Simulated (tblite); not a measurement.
**Molecular dynamics of C$_{4}$H$_{12}$As (charge +1)**

System: C$_{4}$H$_{12}$As (tetramethylarsonium), charge +1, SMILES C[As+](C)(C)C.
Method: GFN2-xTB Langevin dynamics, gas phase (tblite 0.8.0).

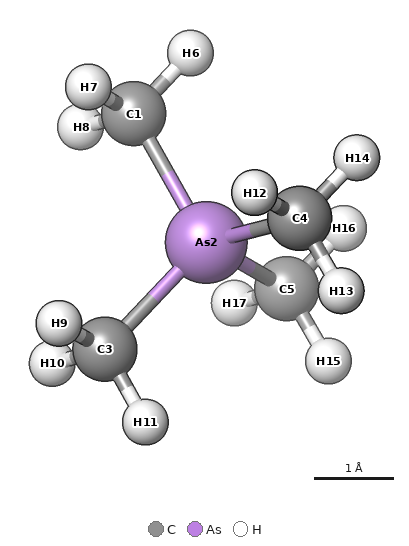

**Figure 1.** The structure as given in the input (ball-and-stick view, seen at a tilt; atoms are numbered from 1 in the order of the input).

### Input
```
{"job": {"dt": 1.5, "steps": 5000, "equilibration": 400, "friction": 0.005, "h_mass": 4.0, "temperature": 300, "xc": "GFN2-xTB", "basis": "xTB", "kind": "md"}, "charge": 1, "multiplicity": 1}
C      1.153971    -0.051222     1.547742
As    -0.001847     0.002785    -0.002325
C      0.309930     1.641415    -0.981729
C     -1.848970    -0.066740     0.567316
C      0.378285    -1.512396    -1.142794
H      0.986011    -0.976591     2.103199
H      0.940434     0.799815     2.198200
H      2.198946    -0.007662     1.232778
H      0.101881     2.501323    -0.341196
H      1.350629     1.683407    -1.310592
H     -0.342947     1.681022    -1.856429
H     -2.071148     0.790012     1.207225
H     -2.506560    -0.041923    -0.304465
H     -2.029903    -0.987321     1.126588
H     -0.277268    -1.492640    -2.016190
H      0.212585    -2.440766    -0.591718
H      1.417980    -1.474398    -1.475251
```

The first line tells a small driver script what to run in tblite; the rest is the geometry in Å.

Launched with:
```bash
OMP_NUM_THREADS=1 python <driver script> task.json out
```

### Log
```
t/fs     T/K   E - E0/eV
     0.0    278.7    -0.0000
   337.5    235.6     0.5413
   675.0    312.2     0.4928
  1012.5    341.2     0.5367
  1350.0    353.9     0.8105
  1687.5    207.5     0.6658
  2025.0    288.4     0.6037
  2362.5    250.5     0.5089
  2700.0    310.5     0.6148
  3037.5    329.7     0.7180
  3375.0    316.0     0.5877
  3712.5    297.5     0.7214
  4050.0    397.6     0.4525
  4387.5    181.7     0.7231
  4725.0    384.9     0.5828
  5062.5    289.7     0.7368
  5400.0    257.1     0.6238
  5737.5    320.6     0.6814
  6075.0    305.5     0.5021
  6412.5    372.5     0.4474
  6750.0    295.3     0.7137
  7087.5    301.6     0.5532
  7425.0    403.1     0.6807
  7762.5    318.0     0.7408
  8100.0    347.5     0.7675
```

### Trajectory as extended XYZ (Å, eV, eV/Å), 6 of the 25 frames kept, from step=0 to step=5400
```
17
Properties=species:S:1:pos:R:3:forces:R:3 step=0 time_fs=0.0 energy=-452.22126 temperature=278.7
C     1.1540   -0.0512    1.5477   -0.0010   0.0000   0.0010
As   -0.0018    0.0028   -0.0023    0.0010   0.0010  -0.0020
C     0.3099    1.6414   -0.9817    0.0000   0.0010  -0.0010
C    -1.8490   -0.0667    0.5673    0.0010   0.0020   0.0010
C     0.3783   -1.5124   -1.1428    0.0010  -0.0020   0.0000
H     0.9860   -0.9766    2.1032   -0.0010   0.0000  -0.0020
H     0.9404    0.7998    2.1982    0.0010   0.0010   0.0000
H     2.1989   -0.0077    1.2328   -0.0020   0.0000  -0.0010
H     0.1019    2.5013   -0.3412    0.0010  -0.0010   0.0010
H     1.3506    1.6834   -1.3106    0.0010   0.0010   0.0020
H    -0.3429    1.6810   -1.8564   -0.0020  -0.0030   0.0000
H    -2.0711    0.7900    1.2072   -0.0010   0.0010   0.0020
H    -2.5066   -0.0419   -0.3045    0.0010  -0.0020   0.0010
H    -2.0299   -0.9873    1.1266    0.0000   0.0000  -0.0020
H    -0.2773   -1.4926   -2.0162   -0.0010   0.0010   0.0010
H     0.2126   -2.4408   -0.5917   -0.0010   0.0000  -0.0010
H     1.4180   -1.4744   -1.4753    0.0010   0.0000   0.0020
17
Properties=species:S:1:pos:R:3:forces:R:3 step=1125 time_fs=1687.5 energy=-451.55544 temperature=207.5
C     0.3325   -0.9294    1.8541    1.0030  -2.5560  -0.2670
As   -0.2559   -0.0988    0.2017    0.3510   0.1400  -0.1690
C    -1.1163    1.6720    0.3708    0.8760  -0.0520  -1.5990
C    -1.7378   -1.2045   -0.4086    0.2880  -0.4460   1.7570
C     1.3679   -0.2474   -0.9366   -1.1830   0.0120   0.1990
H     1.4597   -1.0111    1.8225   -0.9050   0.7900   0.3180
H     0.1152   -2.0850    1.8434   -0.2710   1.7690  -0.2010
H    -0.0583   -0.5573    2.7880    0.0610   0.3370   0.0870
H    -1.9918    1.4030    0.9114   -0.8120   0.2410   0.5520
H    -0.5491    2.4960    0.8046    0.0330  -0.3120   0.2050
H    -1.3889    1.9886   -0.6807    0.1290  -0.3410   0.9100
H    -2.5352   -1.0312    0.3937    0.9050  -0.7450  -0.7840
H    -2.1996   -1.0059   -1.3351   -0.2140   0.5160  -1.1300
H    -1.2965   -2.2290   -0.4500   -0.7350   0.4260   0.2960
H     1.0242   -0.1165   -1.9692    0.4100  -0.0670   0.0860
H     1.8241   -1.2187   -0.7530   -0.1430  -0.1690  -0.2090
H     2.0763    0.5047   -0.6339    0.2070   0.4590  -0.0520
17
Properties=species:S:1:pos:R:3:forces:R:3 step=2250 time_fs=3375.0 energy=-451.63356 temperature=316.0
C     1.8829    0.0202    0.6856    2.0340   0.5500   2.2920
As    0.5524    1.3400    0.5308   -1.2300   0.3310   0.0400
C     0.1001    1.8110    2.3291    2.8670  -0.1750   1.0350
C    -1.1056    0.7958   -0.3514    0.3840   0.3060  -0.0230
C     1.1546    2.8145   -0.5116   -0.5620   1.0140   1.1820
H     2.8778    0.5563    0.9799   -1.3350  -0.4540  -0.5330
H     2.0978   -0.5106   -0.1949    0.0490  -0.8780  -1.0150
H     1.7126   -0.6156    1.5892   -0.1890   0.0470  -0.8770
H     0.4170    2.7867    2.7017    0.3340   0.2450  -0.4040
H    -0.9068    1.7887    2.5209   -2.4930  -0.4450   0.2830
H     0.6554    1.0767    2.9884   -0.6920   0.4990  -0.4620
H    -1.4787   -0.1525    0.0233   -0.0560  -0.0780  -0.0560
H    -1.8950    1.5625   -0.3507    0.2810  -0.1050   0.4120
H    -0.7746    0.7345   -1.3791   -0.1290  -0.4770  -0.5480
H     0.3179    3.5359   -0.5013    0.2440  -0.1030  -0.2930
H     1.4548    2.5636   -1.4852    0.1120  -0.4640  -1.4040
H     1.9982    3.3024   -0.0476    0.3810   0.1870   0.3740
17
Properties=species:S:1:pos:R:3:forces:R:3 step=3150 time_fs=4725.0 energy=-451.63847 temperature=384.9
C     2.8049   -0.3532    0.3725   -0.0620   0.9470  -0.1660
As    1.2065    0.8236   -0.0441    1.2710  -0.4700   0.0040
C     1.1794    2.5127    0.9203    1.1690   0.2390   2.2320
C    -0.3905   -0.2352    0.0912    0.8290  -1.5080   1.3320
C     1.3291    1.3459   -1.8891    1.6160  -0.9260   0.5640
H     3.6621    0.3578    0.3226   -0.3370  -0.5640   0.1600
H     2.9788   -1.1835   -0.3298   -0.3740   0.4860  -0.0980
H     2.7247   -0.8043    1.3623   -0.0550   0.2810   0.0930
H     0.2820    3.1063    0.7751   -0.1920  -0.2130  -0.2210
H     1.3067    2.3383    2.0458   -0.6020  -0.1880  -1.1040
H     2.0657    3.1776    0.7845   -0.4210  -0.5870  -0.7370
H    -0.1439   -1.3171    0.3700   -0.0980   1.2590  -0.1860
H    -1.0168    0.1682    0.8614   -0.4700   0.1670   0.4890
H    -0.9221   -0.2863   -0.8129   -0.6440   0.1680  -1.2820
H     0.5869    2.0602   -2.0535   -1.0730   1.0820  -0.6170
H     1.2378    0.4555   -2.4666   -0.6360  -0.7280  -0.6810
H     2.3287    1.6827   -2.1611    0.0780   0.5550   0.2170
17
Properties=species:S:1:pos:R:3:forces:R:3 step=4275 time_fs=6412.5 energy=-451.77383 temperature=372.5
C     0.6012   -0.7847    2.0846    0.8100  -0.1680   0.0950
As    1.3502    0.2334    0.5643   -0.0130   0.8810   1.0980
C     2.8959    1.4166    0.8385    0.3540  -1.0140   0.9360
C    -0.0270    1.4094   -0.1425    0.2150   0.8040   0.8500
C     1.8242   -1.0043   -0.7987   -2.0610   0.0170  -1.0160
H     1.2234   -1.6599    2.3116    0.4430   0.2480  -0.0570
H    -0.3150   -1.2661    1.7534   -0.5040   0.5270   0.0600
H     0.5411   -0.1910    3.0131   -0.3430  -0.1400  -0.5330
H     3.7181    0.8975    1.3749   -0.4570   0.0600  -0.0480
H     3.2850    1.5827   -0.1482    0.0350   0.4790  -0.5850
H     2.6753    2.3266    1.3948   -0.1720   0.0200  -0.2200
H     0.3576    1.8420   -1.0423    0.3030   0.1290  -0.8310
H    -0.8646    0.7880   -0.3642   -0.8380  -0.2580  -0.1720
H    -0.3313    2.3080    0.4656    0.2880  -1.1070  -0.0420
H     1.5446   -0.5512   -1.7715    0.7390   0.1120   0.1780
H     1.0521   -1.7935   -0.7595    0.5190  -0.2930   0.3020
H     2.8176   -1.3764   -0.7596    0.6820  -0.2980  -0.0140
17
Properties=species:S:1:pos:R:3:forces:R:3 step=5400 time_fs=8100.0 energy=-451.45371 temperature=347.5
C     2.1647    0.0425    2.2030    0.6960   1.4100   1.4240
As    2.9185   -0.1105    0.3900   -0.2430   0.3750  -0.6460
C     4.0592    1.3707   -0.2534   -1.2750   0.0380   0.8110
C     1.4002   -0.3297   -0.9433    1.1960  -0.8450   2.3560
C     3.9521   -1.7239    0.5742    0.4700  -0.3260  -0.1540
H     2.9783    0.3569    3.0203   -1.4080  -0.2500  -1.7720
H     1.8779   -0.9489    2.5216   -0.2440  -0.4290  -0.1340
H     1.2539    0.7201    2.2987    1.2170  -0.6310  -0.2890
H     3.6486    2.2725    0.2116    0.1100   0.1450  -0.0220
H     5.0464    1.2072    0.1315    0.6020  -0.0410  -0.1320
H     3.9727    1.4929   -1.3269    0.2570  -0.2350  -0.1540
H     0.5995   -0.7841   -0.3386   -0.0200   0.1900  -0.4660
H     1.2156    0.6787   -1.1986   -0.5600   0.7570  -0.7430
H     1.7481   -1.0035   -1.7065   -0.0730   0.0480  -0.5000
H     4.2836   -1.7085    1.5946    0.3550   0.0520   0.7890
H     4.8568   -2.0247   -0.0156   -1.1190   0.5470  -0.0550
H     3.1487   -2.4467    0.5573    0.0410  -0.8040  -0.3140
```

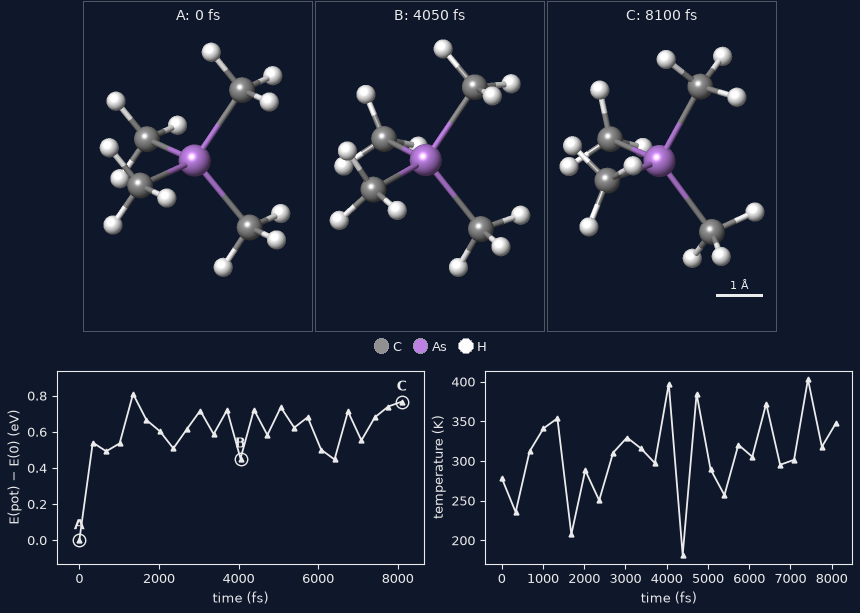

**Figure 2.** Frames of the molecular dynamics (ball-and-stick, seen at a tilt) above the curves, on which the letters mark them. The trajectory kept here has 25 frames over 8100 fs. The temperature starts at 279 K, ranges from 182 to 403 K and averages 321 K over the second half. The potential energy ends 0.768 eV above its first value. After an unweighted best fit of the last frame on the first, the root-mean-square displacement is 1.33 Å, and H15 has moved furthest (2.20 Å).

### Results in brief

```tsv
quantity	value
outcome	finished
mean temperature over the second half	321 K
trajectory	25 frames kept, 8100 fs
hardware	1 CPU thread, shared host
wall time	23 s
peak memory	0.37 GiB
```

Hardware: one thread of Arm Neoverse V2. The machine was shared with other jobs.
